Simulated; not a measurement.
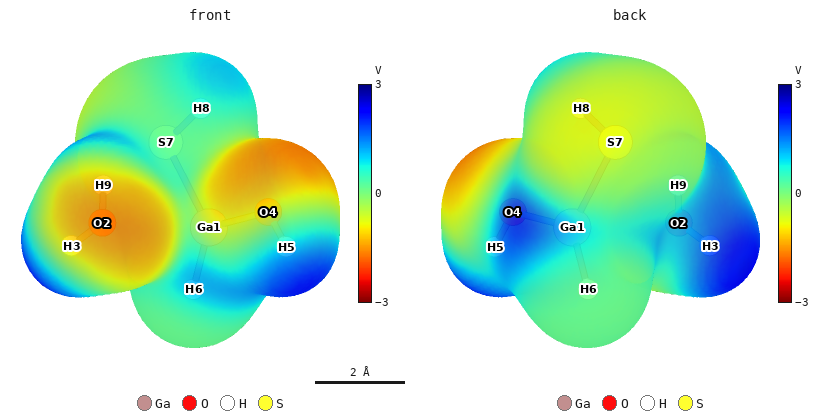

*GaH3OS···H2O. The molecular electrostatic potential painted on the density surface at 0.002 e/bohr³, seen from the front and from behind; red is negative and blue positive.*

Not at a stationary point (largest force 0.8 eV/Å).

Level of theory: RKS B3LYP/def2-SVP.

```xyz
9

Ga    0.0247    0.5848   -0.2696
O    -0.2523   -0.3165    2.5560
H    -1.1967   -0.4373    2.7281
O     1.7079    0.1172   -0.6616
H     1.8041   -0.7596   -1.0550
H    -1.2628   -0.1463   -0.7548
S    -0.0331    2.5719    0.8080
H     1.3184    2.6641    0.8302
H    -0.1365    0.6648    2.5732
```

Where is the surface potential most negative and most positive?

Answer. The most negative region (about −1.6 V) lies over O4, the most positive (about +2.3 V) over H3. O4 is a likely acceptor of a hydrogen bond.

Run time: the B3LYP/def2-SVP relaxation behind this (9 atoms in its input) needed 40 s (wall time) on 2 threads of Arm Neoverse V1, with a peak memory of 0.24 GiB. The host was shared with other jobs. The program was a development build.
